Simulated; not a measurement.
## Nudged elastic band, with input and output: GeH$_{3}$Cl$_{2}$F

System: GeH$_{3}$Cl$_{2}$F.
Method: RHF/def2-SVP.

One setting was made poor on purpose. It belongs to a series of runs on one base structure; here: band between the two ends. Figures and captions count atoms from 1; the log counts them from 0 in places.

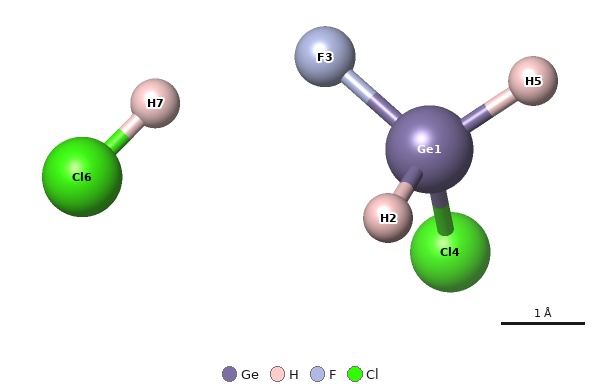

Figure 1. The starting structure (ball-and-stick view, seen at a tilt; atoms are numbered from 1 in the order of the input). Sticks mark near contacts. Bond lengths as drawn: Cl–Ge 2.14 Å, Cl–H 1.27 Å, F–Ge 1.73 Å and Ge–H 1.51 to 1.52 Å.

## Input file
```yaml
crystal:
  periodic: [false, false, false]
  atoms:
    - { symbol: Ge, position_ang: [-0.392937, -0.287374, -0.148997] }
    - { symbol: H, position_ang: [-1.093433, -0.338251, 1.193353] }
    - { symbol: F, position_ang: [1.229704, 0.234639, 0.150708] }
    - { symbol: Cl, position_ang: [-1.280559, 1.220258, -1.381876] }
    - { symbol: H, position_ang: [-0.288927, -1.585926, -0.924774] }
    - { symbol: Cl, position_ang: [1.277019, 2.599863, 2.418785] }
    - { symbol: H, position_ang: [1.689634, 1.800893, 1.514902] }
basis:
  gaussian: { orbitals: def2-SVP }
hamiltonian:
  xc: hf
neb:
  order_check: false
  images: 7
  f_tol: 0.5
  max_iterations: 60
  final_atoms:
    - { symbol: Ge, position_ang: [0.40962364, 0.54955548, -0.7897073] }
    - { symbol: H, position_ang: [-0.67491756, -0.15454148, 3.64780555] }
    - { symbol: F, position_ang: [1.74640851, 0.16614744, -1.78008571] }
    - { symbol: Cl, position_ang: [-1.05909153, 1.42750065, -2.05336068] }
    - { symbol: H, position_ang: [-0.09210843, -0.70847046, -0.12183516] }
    - { symbol: Cl, position_ang: [1.09368929, 1.98859621, 0.624102] }
    - { symbol: H, position_ang: [-0.28310292, 0.37531416, 3.2951823] }
  initial_path:
    images:
      - { positions_ang: [[-0.392937, -0.287374, -0.148997], [-1.093433, -0.338251, 1.193353], [1.229704, 0.234639, 0.150708], [-1.280559, 1.220258, -1.381876], [-0.288927, -1.585926, -0.924774], [1.277019, 2.599863, 2.418785], [1.689634, 1.800893, 1.514902]] }
      - { positions_ang: [[-0.27090053, -0.21456899, -0.1194955], [-0.88753223, -0.26174674, 1.35333063], [1.36146086, 0.18948016, 0.04432991], [-1.17027735, 1.36579358, -1.26957441], [-0.33822684, -1.5066313, -0.86746773], [1.1596237, 2.50193531, 2.05433055], [1.28635338, 1.56983997, 1.62664755]] }
      - { positions_ang: [[-0.14886406, -0.14176397, -0.089994], [-0.68163146, -0.18524247, 1.51330826], [1.49321772, 0.14432133, -0.06204817], [-1.05999569, 1.51132917, -1.15727282], [-0.38752667, -1.42733661, -0.81016146], [1.0422284, 2.40400762, 1.6898761], [0.88307277, 1.33878694, 1.7383931]] }
      - { positions_ang: [[-0.0268276, -0.06895896, -0.06049251], [-0.47573069, -0.10873821, 1.67328588], [1.62497458, 0.09916249, -0.16842626], [-0.94971404, 1.65686475, -1.04497123], [-0.43682651, -1.34804191, -0.75285518], [0.9248331, 2.30607993, 1.32542164], [0.47979215, 1.10773391, 1.85013866]] }
      - { positions_ang: [[0.09520887, 0.00384606, -0.03099101], [-0.26982992, -0.03223395, 1.83326351], [1.75673145, 0.05400365, -0.27480435], [-0.83943238, 1.80240033, -0.93266964], [-0.48612634, -1.26874722, -0.69554891], [0.8074378, 2.20815224, 0.96096719], [0.07651153, 0.87668088, 1.96188421]] }
      - { positions_ang: [[0.17381256, 0.14027341, -0.22067008], [-0.37110183, -0.06281083, 2.28689902], [1.75415071, 0.0820396, -0.65112469], [-0.89434717, 1.70867541, -1.2128424], [-0.38762187, -1.12867803, -0.55212047], [0.87900067, 2.15326323, 0.87675089], [-0.01339208, 0.7513392, 2.29520873]] }
      - { positions_ang: [[0.25241626, 0.27670077, -0.41034916], [-0.47237374, -0.09338771, 2.74053453], [1.75156998, 0.11007555, -1.02744503], [-0.94926196, 1.61495049, -1.49301516], [-0.28911739, -0.98860884, -0.40869203], [0.95056354, 2.09837423, 0.7925346], [-0.10329569, 0.62599752, 2.62853326]] }
      - { positions_ang: [[0.33101995, 0.41312812, -0.60002823], [-0.57364565, -0.1239646, 3.19417004], [1.74898924, 0.1381115, -1.40376537], [-1.00417675, 1.52122557, -1.77318792], [-0.19061291, -0.84853965, -0.2652636], [1.02212642, 2.04348522, 0.7083183], [-0.1931993, 0.50065584, 2.96185778]] }
      - { positions_ang: [[0.40962364, 0.54955548, -0.7897073], [-0.67491756, -0.15454148, 3.64780555], [1.74640851, 0.16614744, -1.78008571], [-1.05909153, 1.42750065, -2.05336068], [-0.09210843, -0.70847046, -0.12183516], [1.09368929, 1.98859621, 0.624102], [-0.28310292, 0.37531416, 3.2951823]] }
```

Run on 2 threads of AMD EPYC (Zen 5), 16 GiB of memory available, shared host.

Command:
```bash
dft run input.yaml --threads 2 --pin off --max-ram 3072MiB --backend cpu --events-out ev --progress --plain --runs-dir out
```

## The program's output
```
Engine: dft, x86_64-unknown-linux-gnu
Functional definition: HF
  exchange = exact_x
  correlation = 0
984 factors; integrals over basis functions are off by at most 4.6e-4 eV
mean field evaluation 1: about -84217.1525 eV, gradient 2.9e1 eV
mean field evaluation 2: about -84217.1843 eV, gradient 2.9e1 eV
mean field evaluation 4: about -84219.1966 eV, gradient 2.4e0 eV
mean field evaluation 8: about -84219.2204 eV, gradient 1.1e-4 eV
mean field -84219.22037874 eV, -3094.9992630808 hartree, gradient 2.6e-5 eV, S^2 0.000000; 0 other end points of the search recorded, 0 dependent functions left out
the calculation of the forces begins
reference -84219.22037874 eV, -3094.9992630808 hartree; 39, 39 occupied and 58, 58 virtual orbitals, 984 factors
977 factors; integrals over basis functions are off by at most 3.8e-4 eV
mean field evaluation 16: about -84219.4322 eV, gradient 6.8e-1 eV
mean field -84219.43523046 eV, -3095.0071587359 hartree, gradient 2.7e-5 eV, S^2 0.000000; 0 other end points of the search recorded, 0 dependent functions left out
[... from here on the field's lines of each further geometry are left out, up to the last ...]
NEB iter   1: max|band force component| = 1.619e1 eV/Å  barrier→ = 5.3105 eV  barrier← = 5.5254 eV  Δτ_max = 0.2000 Å  (303 SCF iters)
NEB iter   2: max|band force component| = 4.724e0 eV/Å  barrier→ = 3.5514 eV  barrier← = 3.7662 eV  Δτ_max = 0.2000 Å  (237 SCF iters)
NEB iter   3: max|band force component| = 2.035e0 eV/Å  barrier→ = 3.1467 eV  barrier← = 3.3616 eV  Δτ_max = 0.1989 Å  (227 SCF iters)
NEB iter   4: max|band force component| = 6.512e-1 eV/Å  barrier→ = 2.9737 eV  barrier← = 3.1886 eV  Δτ_max = 0.0929 Å  (229 SCF iters)
the calculation of the forces begins
reference -84219.41036616 eV, -3095.0062449897 hartree; 39, 39 occupied and 58, 58 virtual orbitals, 984 factors
988 factors; integrals over basis functions are off by at most 4.9e-4 eV
mean field evaluation 384: about -84216.2676 eV, gradient 1.2e-3 eV
mean field -84216.26759846 eV, -3094.8907504071 hartree, gradient 5.0e-5 eV, S^2 0.000000; 1 other end points of the search recorded, 0 dependent functions left out
the calculation of the forces begins
reference -84216.26759846 eV, -3094.8907504071 hartree; 39, 39 occupied and 58, 58 virtual orbitals, 988 factors
NEB iter   5: max|band force component| = 3.667e-1 eV/Å  barrier→ = 2.9528 eV  barrier← = 3.1676 eV  CI = image 4  Δτ_max = 0.0000 Å  (476 SCF iters)
```

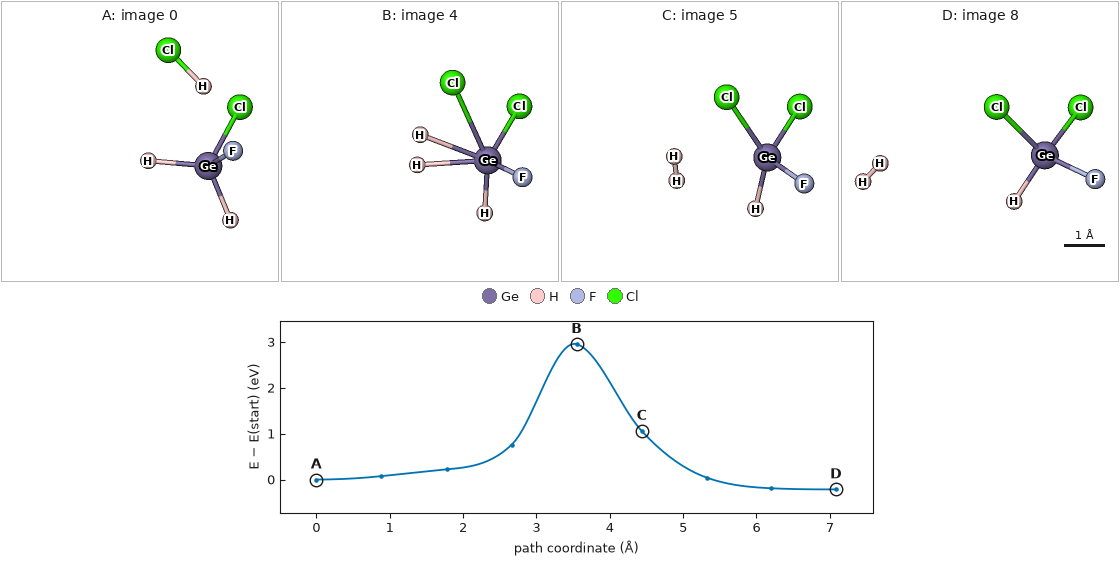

Figure 2. Images of the last band (counted from 0; ball-and-stick, seen at a tilt) above the energy along the path; the line is a cubic interpolation that uses the forces. The highest image is number 4, 2.953 eV above the start and 3.168 eV above the end (the climbing image); the end lies 0.215 eV below the start. The path is 7.09 Å long. The band converged in 5 iterations.

```
Total energy: -84216.26759846 eV, -3094.8907504071 hartree
Atom 0 at     0.140945     0.249117    -0.053743 Å, force     0.012573     0.338029    -0.115528 eV/Å
Atom 1 at    -0.314754    -0.020869     1.647144 Å, force    -0.023289     0.025541     0.177805 eV/Å
Atom 2 at     1.783411    -0.020852    -0.398967 Å, force     0.072407    -0.018810    -0.105247 eV/Å
Atom 3 at    -1.018650     1.603962    -1.215874 Å, force     0.006910    -0.078796    -0.069537 eV/Å
Atom 4 at    -0.475894    -1.111978    -0.343418 Å, force     0.016561    -0.007634     0.127101 eV/Å
Atom 5 at     0.928618     2.178485     1.385779 Å, force     0.163556     0.114905    -0.062908 eV/Å
Atom 6 at     0.096824     0.766238     1.801181 Å, force    -0.248719    -0.373235     0.048313 eV/Å
Dipole moment:    -0.526458    -0.605405     0.098472 e Å
this run last wrote the band of iteration 5 to [file]
```

## The last band as extended XYZ (Å, eV, eV/Å)
```
7
Properties=species:S:1:pos:R:3:forces:R:3 image=0 energy=-84219.22038
Ge   -0.3929   -0.2874   -0.1490    0.0087   0.0049   0.0057
H    -1.0934   -0.3383    1.1934   -0.0025  -0.0004  -0.0013
F     1.2297    0.2346    0.1507   -0.0061   0.0006  -0.0025
Cl   -1.2806    1.2203   -1.3819   -0.0011  -0.0020  -0.0022
H    -0.2889   -1.5859   -0.9248    0.0010   0.0008   0.0009
Cl    1.2770    2.5999    2.4188    0.0004   0.0019   0.0047
H     1.6896    1.8009    1.5149   -0.0004  -0.0057  -0.0053
7
Properties=species:S:1:pos:R:3:forces:R:3 image=1 energy=-84219.14538
Ge   -0.2894   -0.2494   -0.1404    0.0576   0.0275  -0.0446
H    -0.7590   -0.2186    1.2996   -0.0664  -0.0101  -0.0046
F     1.4145    0.0390   -0.0771   -0.1042  -0.0024   0.0637
Cl   -1.1455    1.3706   -1.2468   -0.0054  -0.0360  -0.0056
H    -0.4985   -1.5447   -0.9015    0.0244  -0.0026  -0.0015
Cl    0.9104    2.6655    2.0872   -0.0509   0.0501   0.0827
H     1.5081    1.5817    1.8010    0.1450  -0.0265  -0.0900
7
Properties=species:S:1:pos:R:3:forces:R:3 image=2 energy=-84218.99815
Ge   -0.1791   -0.2282   -0.1783    0.0643  -0.0127   0.0051
H    -0.4953   -0.1306    1.3062   -0.0484  -0.0278  -0.0649
F     1.5292   -0.0765   -0.3122   -0.1115  -0.0149  -0.0013
Cl   -1.0626    1.4217   -1.2141   -0.0051  -0.0506  -0.0347
H    -0.5709   -1.5315   -0.8432   -0.0156  -0.0269  -0.0517
Cl    1.0386    2.7041    1.8725    0.0023   0.0815   0.0523
H     0.8805    1.4852    2.1913    0.1141   0.0515   0.0952
7
Properties=species:S:1:pos:R:3:forces:R:3 image=3 energy=-84218.45891
Ge   -0.0197   -0.0596   -0.0955   -0.4266  -0.4743  -0.0021
H    -0.3237   -0.0595    1.4101   -0.0271  -0.1032  -0.4144
F     1.6687   -0.0133   -0.3683   -0.0810   0.0565   0.0258
Cl   -0.9868    1.5341   -1.1497    0.0980  -0.1348   0.0787
H    -0.5264   -1.3683   -0.6065   -0.0907  -0.4652  -0.5066
Cl    0.9870    2.3433    1.6539   -0.1043  -0.0603   0.6295
H     0.3414    1.2673    1.9782    0.6318   1.1812   0.1890
7
Properties=species:S:1:pos:R:3:forces:R:3 image=4 energy=-84216.26760
Ge    0.1409    0.2491   -0.0537    0.0126   0.3380  -0.1155
H    -0.3148   -0.0209    1.6471   -0.0233   0.0255   0.1778
F     1.7834   -0.0209   -0.3990    0.0724  -0.0188  -0.1052
Cl   -1.0187    1.6040   -1.2159    0.0069  -0.0788  -0.0695
H    -0.4759   -1.1120   -0.3434    0.0166  -0.0076   0.1271
Cl    0.9286    2.1785    1.3858    0.1636   0.1149  -0.0629
H     0.0968    0.7662    1.8012   -0.2487  -0.3732   0.0483
7
Properties=species:S:1:pos:R:3:forces:R:3 image=5 energy=-84218.16026
Ge    0.2850    0.4712   -0.1832    0.1007   0.2867  -0.3942
H    -0.3987   -0.1166    1.9925   -0.2153  -0.1536   0.7023
F     1.8231   -0.0289   -0.7287    0.1420   0.0494  -0.6162
Cl   -1.0907    1.5590   -1.4073    0.1150  -0.0409  -0.4536
H    -0.4005   -0.8993   -0.0576    0.2372   0.6067   0.5006
Cl    0.9929    2.1229    1.0630    0.0994  -0.0925  -0.3833
H    -0.0705    0.5357    2.1434   -0.4790  -0.6557   0.6444
7
Properties=species:S:1:pos:R:3:forces:R:3 image=6 energy=-84219.17673
Ge    0.3485    0.5404   -0.3658   -0.0353  -0.1850  -0.2354
H    -0.5067   -0.2031    2.4059   -0.0473   0.0361   0.2785
F     1.7540    0.0227   -1.1887   -0.0929   0.1000  -0.2450
Cl   -1.0647    1.4729   -1.6611    0.1141  -0.0537  -0.1820
H    -0.2746   -0.7228    0.1938    0.1377   0.2748   0.0995
Cl    1.0621    2.0768    0.9210    0.0821   0.0404   0.0490
H    -0.1781    0.4573    2.5171   -0.1584  -0.2126   0.2355
7
Properties=species:S:1:pos:R:3:forces:R:3 image=7 energy=-84219.41037
Ge    0.3787    0.5423   -0.5823    0.0423  -0.0656   0.0195
H    -0.5946   -0.1964    3.0373   -0.0183  -0.0077   0.0417
F     1.7170    0.0926   -1.5443   -0.0621   0.0074   0.0238
Cl   -1.0484    1.4422   -1.8740   -0.0332  -0.0224  -0.0475
H    -0.1638   -0.6837    0.1200    0.0362   0.0839  -0.0725
Cl    1.0854    2.0102    0.7881    0.0591   0.0420  -0.0129
H    -0.2337    0.4370    2.8772   -0.0239  -0.0376   0.0479
7
Properties=species:S:1:pos:R:3:forces:R:3 image=8 energy=-84219.43523
Ge    0.4096    0.5496   -0.7897    0.0232   0.0065  -0.0054
H    -0.6749   -0.1545    3.6478    0.0109   0.0150  -0.0075
F     1.7464    0.1661   -1.7801   -0.0247   0.0003   0.0180
Cl   -1.0591    1.4275   -2.0534    0.0033  -0.0051   0.0054
H    -0.0921   -0.7085   -0.1218    0.0088   0.0175  -0.0079
Cl    1.0937    1.9886    0.6241   -0.0112  -0.0197  -0.0098
H    -0.2831    0.3753    3.2952   -0.0103  -0.0144   0.0073
```

## Summary

| quantity | value |
| --- | --- |
| outcome | converged |
| highest image above the start | 2.953 eV |
| highest image above the end | 3.168 eV |
| wall time | 28 s (CPU time 51 s) |
| peak memory | 0.24 GiB |

A deliberately poor setting: loose force. Whether the highest image is a saddle point, and of what order, was not checked.
